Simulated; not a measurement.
## SrVO3 (Pm-3m): Hubbard U and Hund's J by constrained RPA

Wanted: the parameters of a Hubbard-Kanamori model for SrVO3 (Pm-3m).

Program: an electronic-structure code. Level of theory: non-magnetic LDA, then constrained RPA, plane waves, PAW. Results are calculated unless marked as measured.

### 1. Starting point

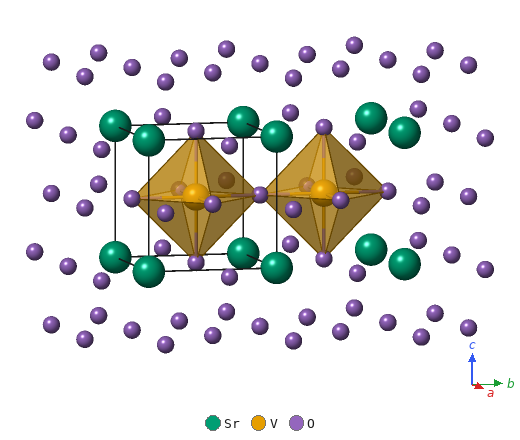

The starting structure, seen slightly off an axis (strontium teal, vanadium orange, oxygen purple). 1×2×1 cells are drawn. Some periodic images of atoms are drawn too.

As a file:

```cif
data_structure
_symmetry_space_group_name_H-M 'P 1'
_symmetry_Int_Tables_number 1
_cell_length_a 3.8420
_cell_length_b 3.8420
_cell_length_c 3.8420
_cell_angle_alpha 90.000
_cell_angle_beta 90.000
_cell_angle_gamma 90.000
_cell_volume 56.71
loop_
_atom_site_label
_atom_site_type_symbol
_atom_site_fract_x
_atom_site_fract_y
_atom_site_fract_z
_atom_site_occupancy
Sr1 Sr 0.00000 0.00000 0.00000 1
V2 V 0.50000 0.50000 0.50000 1
O3 O 0.50000 0.50000 0.00000 1
O4 O 0.50000 0.00000 0.50000 1
O5 O 0.00000 0.50000 0.50000 1
```

 The program's search for lower electronic states was switched off, so nothing shows that the state found is the lowest. The default PAW set here is soft_2. Its files were made with PBE.

### 2. LDA bands and orbital weights

This step: DFT, LDA, plane waves, PAW.

input.yaml

```yaml
crystal:
  lattice:
    - [0.0, -3.842, 0.0]
    - [0.0, 0.0, 3.842]
    - [-3.842, 0.0, 0.0]
  atoms:
    - { symbol: Sr, position: [0.0, 0.0, 0.0] }
    - { symbol: V, position: [0.5, 0.5, 0.5] }
    - { symbol: O, position: [0.5, 0.5, 0.0] }
    - { symbol: O, position: [0.5, 0.0, 0.5] }
    - { symbol: O, position: [0.0, 0.5, 0.5] }
kpoints:
  mp_grid: { grid: [8, 8, 8] }
  band_path:
    path:
      - [[0.0, 0.0, 0.0], [0.0, 0.5, 0.0], [0.5, 0.5, 0.0], [0.0, 0.0, 0.0], [0.5, 0.5, 0.5], [0.0, 0.5, 0.0]]
      - [[0.5, 0.5, 0.5], [0.5, 0.5, 0.0]]
    npoints: 10
hamiltonian:
  xc: lda
scf:
  occupations: { method: gaussian, width: 0.08 }
  n_extra_bands: 19
  max_iter: 150
  lower_state_search: "off"
output:
  eigenvalues: true
  fatbands: true
  write_density: true
  write_potential: true
  elf: true
  volumetric_format: npy
```

Run with:

```bash
dft run input.yaml --threads 16 --pin off --max-ram 36864MiB --backend cpu --events-out ev --progress --plain --runs-dir out
```

Numbers of over 12 decimals in the logs are rounded to 6 here.

What it wrote:

```text
scf.n_extra_bands = 19 over 21 filled bands (N_el = 41.0): the run solves 40 bands
Engine: dft, x86_64-unknown-linux-gnu
Pseudopotentials: kind: paw
Pseudopotential: Sr, paw, valence charge 10, recommended cutoff 420 eV (normal), Sr.paw
Pseudopotential: V, paw, valence charge 13, recommended cutoff 420 eV (normal), V.paw
Pseudopotential: O, paw, valence charge 6, recommended cutoff 420 eV (normal), O.paw
Functional definition: SPW92
  exchange = slater_x
  correlation = pw_c
Crystal: 5 atoms, lattice volume = 56.712 Å³
Basis set: ecut = 420 eV, 1141 PW (Γ)
Bands: 40, of which v1, the nominal top of the filled ones, is band 21 counted from 1 (20 counted from 0)
Symmetry: 48 space group operations
Space group: Pm-3m (ITA 221), of the structure as read, at distance tolerance 3.8e-5 Å
k-points: 35 of 512
Non-local potential: Sr, projectors of the file, l = 0: 3, l = 1: 2, l = 2: 2
Non-local potential: V, projectors of the file, l = 0: 3, l = 1: 2, l = 2: 3, l = 3: 1
Non-local potential: O, projectors of the file, l = 0: 2, l = 1: 2, l = 2: 1
PAW form: soft (Blöchl's): semilocal exchange-correlation on the pseudo side does not see the compensation charge
PAW frozen core: Sr, regenerated for the run's functional, and the local potential with it (the file was generated under x = pbe(κ = 0.804, μ = 0.219515), c = pbe(β = 0.066725))
PAW frozen core: V, regenerated for the run's functional, and the local potential with it (the file was generated under x = pbe(κ = 0.804, μ = 0.219515), c = pbe(β = 0.066725))
PAW frozen core: O, regenerated for the run's functional, and the local potential with it (the file was generated under x = pbe(κ = 0.804, μ = 0.219515), c = pbe(β = 0.066725))
PAW one-centre angular grid: Sr, 110 points (default); XC on 64 Gauss nodes
PAW one-centre angular grid: V, 590 points (default); XC on 64 Gauss nodes
PAW one-centre angular grid: O, 110 points (default); XC on 64 Gauss nodes
Initial density: superposition of atomic densities (neutral atoms: chi_scale 0, normalization atom), corrected by the library's trained network
Initial wavefunctions: pseudopotential atomic-orbital guess
Functional: x = slater, c = lda
SCF iter   1: F=—  HF=-7977.629919 eV  |F-HF|=—  |Δ(HF+E_count)|=         —  Δρ=2.00e-2  dr2=2.11e-1  ethr=1.77e-3  ⟨swp⟩=7.6  Hψ=6929  notcnv=0  defer=258
preconditioner: auto → Kerker (q_TF=auto, 2.585 Å⁻¹)  [metal: Δε(μ)=0.073 eV  Ē_g=18.998 eV  σ=0.080 eV  W_gap=0.48  n_scr=18 (ndim 8)  ℏωp=27.5 eV  f_vac=0.000  D(μ)=3.25/eV (n_scr^D=26)]
SCF iter   2: F=—  HF=-7977.598606 eV  |F-HF|=—  |Δ(HF+E_count)|=   3.13e-2  Δρ=1.12e-2  dr2=7.37e-2  ethr=5.14e-4  ⟨swp⟩=2.0  Hψ=1837  notcnv=0  defer=336
SCF iter   3: F=—  HF=-7977.583765 eV  |F-HF|=—  |Δ(HF+E_count)|=   1.48e-2  Δρ=1.92e-3  dr2=8.61e-4  ethr=1.80e-4  ⟨swp⟩=2.0  Hψ=1470  notcnv=0  defer=336
SCF iter   4: F=—  HF=-7977.583570 eV  |F-HF|=—  |Δ(HF+E_count)|=   1.96e-4  Δρ=7.73e-4  dr2=3.62e-4  ethr=2.10e-6  ⟨swp⟩=2.0  Hψ=1499  notcnv=0  defer=336
SCF iter   5: F=—  HF=-7977.583482 eV  |F-HF|=—  |Δ(HF+E_count)|=   8.77e-5  Δρ=1.98e-4  dr2=4.14e-5  ethr=8.82e-7  ⟨swp⟩=2.2  Hψ=1281  notcnv=0  defer=336
SCF iter   6: F=—  HF=-7977.583470 eV  |F-HF|=—  |Δ(HF+E_count)|=   1.24e-5  Δρ=8.57e-5  dr2=7.24e-6  ethr=1.01e-7  ⟨swp⟩=1.8  Hψ=1123  notcnv=0  defer=336
SCF iter   7: F=—  HF=-7977.583467 eV  |F-HF|=—  |Δ(HF+E_count)|=   2.65e-6  Δρ=1.36e-5  dr2=1.46e-7  ethr=1.77e-8  ⟨swp⟩=2.0  Hψ=1284  notcnv=0  defer=336
SCF iter   8: F=-7977.583467 eV  HF=-7977.583467 eV  |F-HF|=6.03e-9  |Δ(HF+E_count)|=   4.21e-8  Δρ=3.58e-6  dr2=8.45e-9  ethr=2.44e-10  ⟨swp⟩=11.1  Hψ=6926  notcnv=0
SCF 1 converged in 8 iterations: F = -7977.583467 eV  dr2 = 8.45e-9
  greatest PAW one-centre occupation: 1.000 electrons in one spin orbital (limit 2), on the V atom at site 1 (counted from 0), in its partial waves of l = 0
NSCF: frozen V_eff on 62 k-points
SCF converged after 8 iterations
Free energy (F): -7977.583467 eV
Harris-Foulkes:  -7977.583467 eV  (|F-HF|=6.03e-9)
Internal energy: -7977.573352 eV  (E = F + TS)
E sigma→0 (E₀):  -7977.578409 eV
Entropy (-TS):   -0.010115 eV (-2.023 meV/atom)
Fermi energy:    12.236160 eV
--- Per-component energies (eV) ---
  E_band       = -231.164050
  E_kinetic    = 1105.377639
  E_local      = -2645.980135  (includes V_loc(G=0)·N_el)
  E_nonlocal   = 309.400502
  E_hartree    = 977.853067
  E_xc         = -520.775620
  E_vxc        = -609.484094  (∫ρ·V_xc dr)
  E_paw        = -4096.220729  (= ΣΔE_a)
  E_vpaw       = -346.195448  (= ΣTr[D̂ρ^β])
  E_aug_tail   = 0.007766  (compensation charges beyond the density's cutoff)
  E_ewald      = -3108.166893
  E_core_change = 0.931050  (= ΣΔE_core)
  E_smearing   = -0.010115  (= −TS)
  E_closure    = -0.000000  (closes the sum)
  Σ components = -7977.583467   (vs F -7977.583467, Δ=0.00e0)
--- Band table (eV; the first three rows and the last of 35) ---
  k-point 0: bands = [... 17 lower, 9.7025, 9.7025, 9.7025, 11.1183, 11.1183, 11.1183, 13.4065, 13.4065, ... 15 higher]
  k-point 1: bands = [... 17 lower, 9.2042, 9.5711, 9.5711, 11.1363, 11.5267, 11.5267, 13.4112, 13.9113, ... 15 higher]
  k-point 2: bands = [... 17 lower, 8.3630, 9.4046, 9.4046, 11.1803, 12.2594, 12.2594, 13.4190, 14.7960, ... 15 higher]
  k-point 34: bands = [... 17 lower, 10.0843, 10.0843, 10.0843, 13.6595, 13.6595, 13.6595, 17.2862, 17.2862, ... 15 higher]
```

Wall time 0.89 s (16 threads of Intel Xeon 6975P-C (Granite Rapids), shared host); peak memory 0.54 GiB.

The column dr2 measures how far the density is from self-consistency, as an energy; F and HF (Harris–Foulkes) agree once it is small.

Electronic bands along the path, in eV, zero at the Fermi level:

| point | band 17 | band 18 | band 19 | band 20 | band 21 | band 22 | band 23 | band 24 |
| --- | --- | --- | --- | --- | --- | --- | --- | --- |
| Γ | -3.39 | -2.53 | -2.53 | -2.53 | -1.12 | -1.12 | -1.12 | 1.17 |
| X | -4.72 | -4.28 | -2.99 | -2.99 | -0.99 | 0.85 | 0.85 | 1.19 |
| M | -4.26 | -3.75 | -3.75 | -2.24 | 0.83 | 0.83 | 1.18 | 2.20 |
| Γ | -3.39 | -2.53 | -2.53 | -2.53 | -1.12 | -1.12 | -1.12 | 1.17 |
| R | -6.05 | -2.15 | -2.15 | -2.15 | 1.42 | 1.42 | 1.42 | 5.05 |
| X | -4.72 | -4.28 | -2.99 | -2.99 | -0.99 | 0.85 | 0.85 | 1.19 |
| jump to R | -6.05 | -2.15 | -2.15 | -2.15 | 1.42 | 1.42 | 1.42 | 5.05 |
| M | -4.26 | -3.75 | -3.75 | -2.24 | 0.83 | 0.83 | 1.18 | 2.20 |

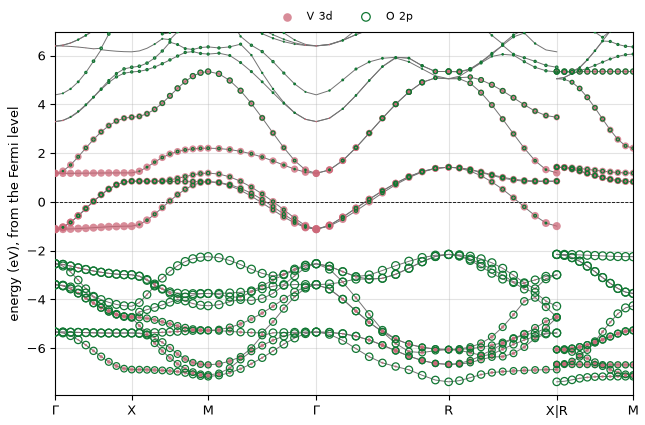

Electronic bands along the path; dots are coloured as in the legend, and their area grows with the weight.

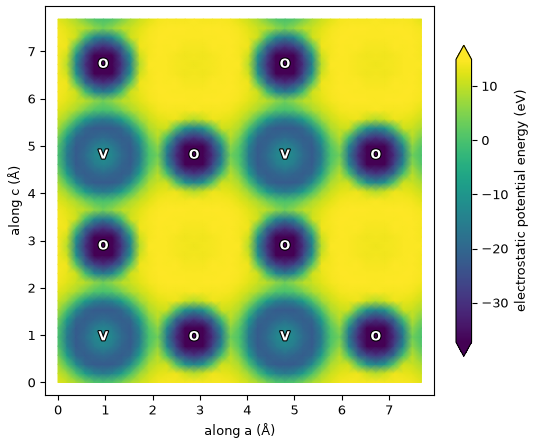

Electrostatic potential energy in the ac plane at fractional y = 0.500, with atoms of V and O within 0.2 Å of it. With pseudopotentials it is smooth inside the atoms' cores, unlike the true potential. The map starts off the cell's origin, so that atoms lie inside it.

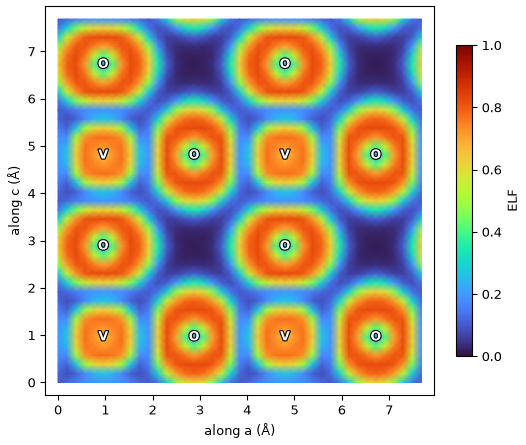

ELF in the ac plane at fractional y = 0.500, with atoms of V and O within 0.2 Å of it. It is the smooth field of the valence electrons, not physical close to the nuclei. The map starts off the cell's origin, so that atoms lie inside it.

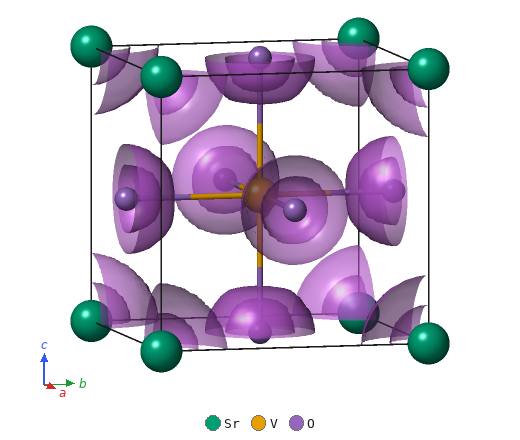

Surface of ELF = 0.79.

### 3. Constrained RPA: V t2g, bands v1 to c2, 4×4×4 mesh, medium accuracy

Constrained RPA screens the interaction with every transition except those inside the target bands, which a later many-body model would treat itself.

This step: constrained RPA on LDA, plane waves, PAW.

input.yaml, the sections that differ from step 2:

```yaml
kpoints:
  mp_grid: { grid: [8, 8, 8] }
output:
  crpa:
    kmesh: [4, 4, 4]
    target_bands: [v1, c2]
    projections: [{ species: V, l: d, shell: 3, orbitals: [dxz, dyz, dxy] }]
  local_orbitals:
    kmesh: [8, 8, 8]
    orbitals: [{ species: V, l: d, shell: 3, orbitals: [dxz, dyz, dxy] }]
    window: { bands: [v1, c2] }
    seedname: lo
# crystal, hamiltonian, scf: as in step 2
```

What it wrote:

```text
[...]
Crystal: 5 atoms, lattice volume = 56.712 Å³
Basis set: ecut = 420 eV, 1141 PW (Γ)
Bands: 40, of which v1, the nominal top of the filled ones, is band 21 counted from 1 (20 counted from 0)
Symmetry: 48 space group operations
[...]
k-points: 35 of 512
[...]
SCF iter   1: F=—  HF=-7977.629916 eV  |F-HF|=—  |Δ(HF+E_count)|=         —  Δρ=2.00e-2  dr2=2.11e-1  ethr=1.77e-3  ⟨swp⟩=7.6  Hψ=6929  notcnv=0  defer=258
[...]
SCF iter   8: F=-7977.583467 eV  HF=-7977.583467 eV  |F-HF|=6.05e-9  |Δ(HF+E_count)|=   4.22e-8  Δρ=3.58e-6  dr2=8.46e-9  ethr=2.44e-10  ⟨swp⟩=11.1  Hψ=6905  notcnv=0
SCF 1 converged in 8 iterations: F = -7977.583467 eV  dr2 = 8.46e-9
[...]
NSCF: frozen V_eff on 38 k-points
[...]
cRPA screening: q 1/64
cRPA screening: q 2/64
cRPA screening: q 8/64 (q-point 3)
cRPA screening: q 11/64 (q-point 6)
cRPA screening: q 23/64 (q-point 7)
cRPA screening: q 35/64 (q-point 11)
cRPA screening: q 38/64 (q-point 22)
cRPA screening: q 46/64 (q-point 23)
cRPA screening: q 58/64 (q-point 27)
cRPA screening: q 64/64 (q-point 43)
SCF converged after 8 iterations
Free energy (F): -7977.583467 eV
[...]
Internal energy: -7977.573352 eV  (E = F + TS)
E sigma→0 (E₀):  -7977.578409 eV
Entropy (-TS):   -0.010115 eV (-2.023 meV/atom)
Fermi energy:    12.236160 eV
[...]
--- Band table (eV; the first three rows and the last of 35) ---
  k-point 0: bands = [... 17 lower, 9.7025, 9.7025, 9.7025, 11.1183, 11.1183, 11.1183, 13.4065, 13.4065, ... 15 higher]
  k-point 1: bands = [... 17 lower, 9.2042, 9.5711, 9.5711, 11.1363, 11.5267, 11.5267, 13.4112, 13.9113, ... 15 higher]
  k-point 2: bands = [... 17 lower, 8.3630, 9.4046, 9.4046, 11.1803, 12.2594, 12.2594, 13.4190, 14.7960, ... 15 higher]
  k-point 34: bands = [... 17 lower, 10.0843, 10.0843, 10.0843, 13.6595, 13.6595, 13.6595, 17.2862, 17.2862, ... 15 higher]
--- cRPA (band scheme, projected local orbitals): target bands 21..23 (1-based), 3 Wannier function(s), 4×4×4 mesh, 46 bands' worth read of 51 solved, ecut_chi 136.0 eV, v(q+G=0) probe_charge, pair densities all_electron ---
  bands read: the sum over 46 bands ends inside a degenerate multiplet in 16 slots, whose members it reads at an even weight; the widest, k=0: bands 45 to 47 (counted from 1) at 2/3 each
  χ-basis size per q: N_G = 196..216
  window electrons = 1.0000, filled by tetrahedron_uncorrected; constrained ε̄⁻¹(q = 0, 0) head = 0.159763; min gauge Gram eig = 0.7082
  Kanamori averages over each shell's own Wannier functions (sites counted from 0, functions from 1):
    Site 1, 3D, 3 of 5 d orbitals (Wannier functions 1, 2, 3; wannier90's mr 2, 3, 5):
      screened: U = 3.2096 eV, U' = 2.3536 eV, J = 0.4086 eV
      screened, to within: U = 4.8e-3 eV, U' = 4.8e-3 eV, J = 6.6e-4 eV
      bare: V = 16.1752 eV, V' = 14.9858 eV, J = 0.5565 eV
  Hermiticity witness max|P − P†| over intra, direct and exchange elements: 5.33e-15 eV (screened), 1.70e-19 eV (bare)
  Reality witness max|Im| over intra, direct and exchange elements: 4.58e-20 eV (screened), 1.16e-19 eV (bare)
```

Elapsed: 6.4 s, on 16 threads; peak memory 0.76 GiB.

This step gave:

```yaml
u: 3.210 eV
u_prime_inter_orbital: 2.354 eV
j: 0.4086 eV
bare_v: 16.18 eV
bare_j: 0.5565 eV
stated_bound_on_u: 0.004755 eV
u_over_bare_v: 0.1984
electrons_in_the_window: 1.000
head_of_the_constrained_inverse_dielectric_matrix: 0.1598
least_eigenvalue_of_the_projection_s_overlap: 0.7082
target_functions: 3
bands_in_the_sums: 46
r_m_s_miss_of_the_model_bands: 0.001112 eV
width_of_the_target_bands: 2.541 eV
weight_of_the_projected_orbitals_in_the_window: 0.7816
```

On the V t2g shell, screening brings the on-site interaction from 16.2 eV down to U = 3.21 eV.

Kanamori averages over each shell's functions. Crpa shells, by row:

| site | element | shell | orbitals | U (eV) | U' (eV) | J (eV) | bare V (eV) | bare V' (eV) | bare J (eV) | bound on U (eV) |
| --- | --- | --- | --- | --- | --- | --- | --- | --- | --- | --- |
| 2 | V | 3D | 3 | 3.21 | 2.354 | 0.4086 | 16.18 | 14.99 | 0.5565 | 0.004755 |

Density-density elements U_iijj, eV. U matrix, by row:

| orbital | V2 dxz | V2 dyz | V2 dxy |
| --- | --- | --- | --- |
| V2 dxz | 3.21 | 2.354 | 2.354 |
| V2 dyz | 2.354 | 3.21 | 2.354 |
| V2 dxy | 2.354 | 2.354 | 3.21 |

Exchange elements U_ijji, eV. J matrix, by row:

| orbital | V2 dxz | V2 dyz | V2 dxy |
| --- | --- | --- | --- |
| V2 dxz | - | 0.409 | 0.409 |
| V2 dyz | 0.409 | - | 0.409 |
| V2 dxy | 0.409 | 0.409 | - |

Projected local orbitals of the target window. Electronic bands along the path, in eV, zero at the Fermi level; # counts the bands kept:

| point | #1 | #2 | #3 |
| --- | --- | --- | --- |
| Γ | -1.12 | -1.12 | -1.12 |
| X | -0.99 | 0.85 | 0.85 |
| M | 0.83 | 0.83 | 1.18 |
| Γ | -1.12 | -1.12 | -1.12 |
| R | 1.42 | 1.42 | 1.42 |
| X | -0.99 | 0.85 | 0.85 |
| jump to R | 1.42 | 1.42 | 1.42 |
| M | 0.83 | 0.83 | 1.18 |

The same for Kohn-Sham, solved directly:

| point | #1 | #2 | #3 |
| --- | --- | --- | --- |
| Γ | -1.12 | -1.12 | -1.12 |
| X | -0.99 | 0.85 | 0.85 |
| M | 0.83 | 0.83 | 1.18 |
| Γ | -1.12 | -1.12 | -1.12 |
| R | 1.42 | 1.42 | 1.42 |
| X | -0.99 | 0.85 | 0.85 |
| R | 1.42 | 1.42 | 1.42 |
| M | 0.83 | 0.83 | 1.18 |

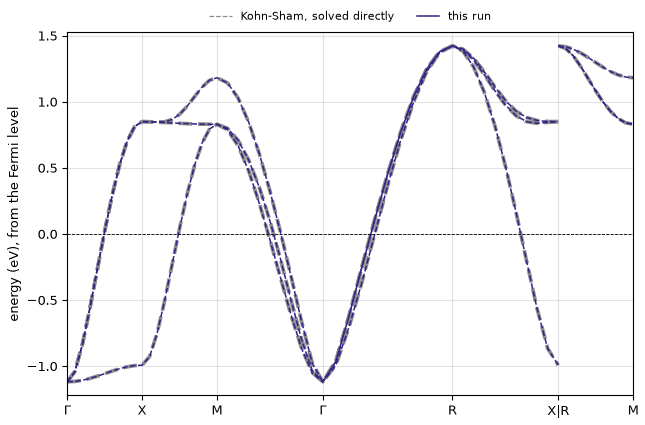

Electronic bands along the path; dashed: Kohn-Sham, solved directly.

Onsite levels, by row:

| orbital | level less Fermi level (eV) |
| --- | --- |
| V2 dxz | 0.4827 |
| V2 dyz | 0.4827 |
| V2 dxy | 0.4827 |

Largest distinct elements between sites. Hoppings, by row:

| from | to | cell | distance (Å) | t (eV) |
| --- | --- | --- | --- | --- |
| V2 dxy | V2 dxy | 0 0 1 | 3.842 | -0.2655 |
| V2 dyz | V2 dyz | -1 1 0 | 5.433 | -0.0868 |
| V2 dxz | V2 dxz | 1 0 0 | 3.842 | -0.0291 |
| V2 dxy | V2 dxy | -1 0 2 | 8.591 | -0.0116 |
| V2 dxz | V2 dxy | -1 1 0 | 5.433 | 0.0093 |
| V2 dxz | V2 dxz | 0 0 -2 | 7.684 | 0.008 |
| V2 dyz | V2 dyz | -2 -2 0 | 10.87 | -0.0076 |
| V2 dxy | V2 dxy | 1 -1 0 | 5.433 | 0.0064 |
| V2 dyz | V2 dyz | 1 1 1 | 6.655 | -0.0061 |
| V2 dyz | V2 dxy | 1 1 1 | 6.655 | -0.0038 |
| V2 dxy | V2 dxy | 2 -1 0 | 8.591 | 0.0034 |
| V2 dyz | V2 dyz | 3 2 0 | 13.85 | -0.0018 |

(Continued in part 2 of 2.)

[Paths, hosts, dates, memory and timing lines, banners, echoed tables and standing remarks are left out of the program output.]

[Logs are printed without paths, hosts, clocks, repeated set-up lines and the standing remarks that a program may print on its own settings, such as how far it seeks lower states.]

[Runs of the session that timed out or met a known fault of the program may be left out.]

[Hosts, paths, dates, database ids (printed as entryN), source tags and the programs' standing remarks are cut or masked in the printed files.]
